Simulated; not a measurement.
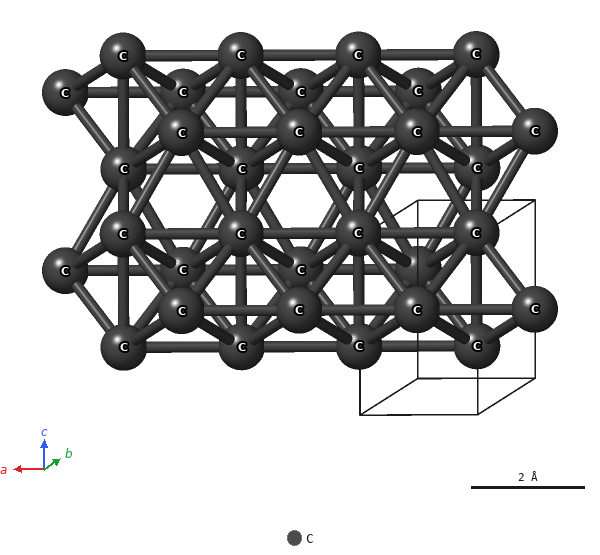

The input geometry (ball-and-stick view of the cell of the calculation, repeated 4 × 2 × 2, seen at an oblique angle).

## Run report: C, single-point calculation

C (2 atoms in the cell), computed with DFT, PBE, all-electron LAPW, scalar-relativistic, no spin polarisation.

The structure was built on a prototype by a generator; it need not be a known phase.

### The input
```yaml
crystal:
  lattice:
    - [2.1003865828, 0.0, 0.0]
    - [-1.0501932914, 1.8189881384, 0.0]
    - [0.0, 0.0, 3.4026262641]
  atoms:
    - { symbol: C, position: [0.3333333333, 0.6666666667, 0.25] }
    - { symbol: C, position: [0.6666666667, 0.3333333333, 0.75] }
kpoints:
  mp_grid: { grid: [16, 16, 9] }
scf:
  occupations: { method: fermi_dirac, width: 0.05 }
hamiltonian:
  xc: pbe
  pseudopotentials: { kind: all_electron, lapw: { basis_error: 0.001 } }
output:
  forces: true
  stress: true
  eigenvalues: true
  populations: true
```

Hardware: 1 thread of AMD EPYC (Zen 5), 16 GiB of memory available, shared host.

Command:
```bash
dft run input.yaml --threads 1 --pin off --max-ram 2048MiB --backend cpu --events-out ev --progress --plain --runs-dir out
```

### Log
```
C: projections on atomic orbitals take those of the free atom 1s2 2s2 2p2, of charge +0.00 (hamiltonian.pseudopotentials.projection_atoms)
LAPW: plane waves up to 8.451 Å⁻¹, error target 1.0e-3 eV per atom; small_component_spin mean_spin; C in spheres of 1.045 Å, 6 of its electrons in bands, Dirac shells [] (how accurate: hamiltonian.pseudopotentials.lapw.basis_error, Limitations)
Engine: dft, x86_64-unknown-linux-gnu
Pseudopotentials: kind: all_electron
Pseudopotential: C, LAPW, valence charge 6, lapw/all_electron/scalar/gaussian/C, Koelling and Harmon's equation, gaussian nucleus
Functional definition: PBE
  parameter kappa = 0.804
  parameter beta = 0.06672455060314922
  exchange = pbe_x(kappa = kappa, mu = beta*pi^2/3)
  correlation = pbe_c(beta = beta)
Crystal: 2 atoms, lattice volume = 13.000 Å³
Basis set: ecut = 272.12548817097354 eV, 135 PW (Γ), exchange–correlation at level 2
Bands: 10, of which v1, the nominal top of the filled ones, is band 6 counted from 1 (5 counted from 0)
Symmetry: 24 space group operations
Space group: P63/mmc (ITA 194), of the structure as read, at distance tolerance 2.4e-5 Å
k-points: 150 of 2304
Non-local potential: C, projectors of the file, none
Initial density: superposition of atomic densities (chi_scale 0.1, normalization cell)
Initial wavefunctions: plane waves of lowest kinetic energy (no species holds an atomic orbital)
Functional: x = pbe(κ = 0.804, μ = 0.2195149727645171), c = pbe(β = 0.06672455060314922)
iter 1 solved again at ethr=4.04e-5 eV; its pass at ethr=1.00e-1 eV (dr2=4.85e-3 eV) is discarded
SCF iter   1: F=—  HF=-2064.693728 eV  |F-HF|=—  |Δ(HF+E_count)|=         —  Δρ=1.01e-2  dr2=4.82e-3  ethr=4.04e-5  ⟨swp⟩=3.1  Hψ=13061  notcnv=0
preconditioner: auto → none  [metal: Δε(μ)=0.022 eV  Ē_g=12.126 eV  σ=0.050 eV  W_gap=0.11  n_scr=2 (ndim 8)  ℏωp=29.1 eV  f_vac=0.000  D(μ)=0.60/eV (n_scr^D=2)  sad-step TF]
SCF iter   2: F=—  HF=-2064.694205 eV  |F-HF|=—  |Δ(HF+E_count)|=   4.77e-4  Δρ=6.44e-3  dr2=2.13e-3  ethr=4.02e-5  ⟨swp⟩=2.0  Hψ=4515  notcnv=0
iter 3 solved again at ethr=4.96e-7 eV; its pass at ethr=1.77e-5 eV (dr2=5.95e-5 eV) is discarded
SCF iter   3: F=—  HF=-2064.695985 eV  |F-HF|=—  |Δ(HF+E_count)|=   1.78e-3  Δρ=1.03e-3  dr2=5.93e-5  ethr=4.96e-7  ⟨swp⟩=2.1  Hψ=7548  notcnv=0
SCF iter   4: F=-2064.696049 eV  HF=-2064.696049 eV  |F-HF|=6.93e-8  |Δ(HF+E_count)|=   6.39e-5  Δρ=2.36e-5  dr2=2.27e-8  ethr=4.94e-7  ⟨swp⟩=2.6  Hψ=4629  notcnv=0
SCF 1 converged in 4 iterations: F = -2064.696049 eV  dr2 = 2.27e-8
SCF converged after 4 iterations
Free energy (F): -2064.696049 eV
Harris-Foulkes:  -2064.696049 eV  (|F-HF|=6.93e-8)
Internal energy: -2064.690971 eV  (E = F + TS)
E sigma→0 (E₀):  -2064.693510 eV
Entropy (-TS):   -0.005078 eV (-2.539 meV/atom)
Fermi energy:    12.566534 eV
--- Per-component energies (eV) ---
  E_band       = -984.699146
  E_kinetic    = 2060.338826
  E_xc         = -288.052006
  E_electrostatic = -3836.977791  (all electrons and nuclei)
  E_smearing   = -0.005078  (= −TS)
  E_closure    = 0.000000  (closes the sum)
  E_atoms      = -2055.265647  (free atoms, spherical and without spin; not in F)
  Σ components = -2064.696049   (vs F -2064.696049, Δ=0.00e0)
  Basis errors (estimates in eV, not in F): energy 1.6e-4 per atom: plane waves 1.6e-4 (8.2e-5 summed), levels above the bands 5.2e-121, relativity 2.2e-9, radial functions 2.1e-6, core shells 0.0e0; eigenvalues (radial functions only) 3.5e-6; not estimated: angular momenta, meshes, grids; target (lapw.basis_error) 1.0e-3; muffin-tin radii C 1.045 Å
--- Forces (eV/Å), atoms counted from 1 ---
  atom   1  C      0.00000000    -0.00000000     0.00000000
  atom   2  C     -0.00000000     0.00000000     0.00000000
  max |Σ_I F_I| component: 0.00e0 eV/Å
--- Stress (GPa, compression-positive) ---
       10.751642       0.000000       0.000000
        0.000000      10.751642       0.000000
        0.000000       0.000000      16.055181
  P = ⅓ Tr σ = 12.5195 GPa (125.195 kbar)
--- Band table (eV; the first three rows and the last of 150) ---
  k-point 0: bands = ["-255.9465", "-255.9464", "-7.7075", "2.8687", "2.9964", "19.4428", "19.4428", "21.4420", "21.4420", "21.7517"]
  k-point 1: bands = ["-255.9465", "-255.9464", "-7.5732", "0.7526", "5.3172", "19.5018", "19.5018", "21.3296", "21.3823", "21.3823"]
  k-point 2: bands = ["-255.9465", "-255.9464", "-7.1704", "-1.1987", "7.8706", "19.6727", "19.6727", "20.1079", "21.2095", "21.2095"]
  k-point 149: bands = ["-255.9463", "-255.9463", "4.9727", "5.9524", "6.9170", "7.8552", "8.0979", "9.1680", "18.6387", "18.8761"]
--- Löwdin populations: 2 sites ---
  site symbol       q [e]
     0      C      5.9761
     1      C      5.9761
  spilling = 0.003987 (of n_electrons = 12.000000)
```

### File populations.tsv
```
# site	symbol	l	j	q
# orbitals = lowdin
# n_electrons = 12.000000
# spilling = 0.003987
# projection_atom_C: 1s2 2s2 2p2
0	C	0_1S	-	1.997872
0	C	0_2S	-	1.563566
0	C	1_2P	-	2.414643
1	C	0_1S	-	1.997872
1	C	0_2S	-	1.563566
1	C	1_2P	-	2.414643
```

### Summary

| quantity | value |
| --- | --- |
| outcome | converged |
| space group (tolerance 0.01 Å) | P6₃/mmc (194) |
| electrons in bands (core shells apart) | 12 |
| free energy | −2064.6960 eV |
| Fermi energy | 12.567 eV |
| pressure | 12.52 GPa |
| largest force (length of the vector) | under 0.001 eV/Å |
| wall time | 2.8 s |
| peak memory | 0.32 GiB |

### Remarks

The cell is under a pressure of 12.5 GPa at this level, so it is not at its equilibrium volume.
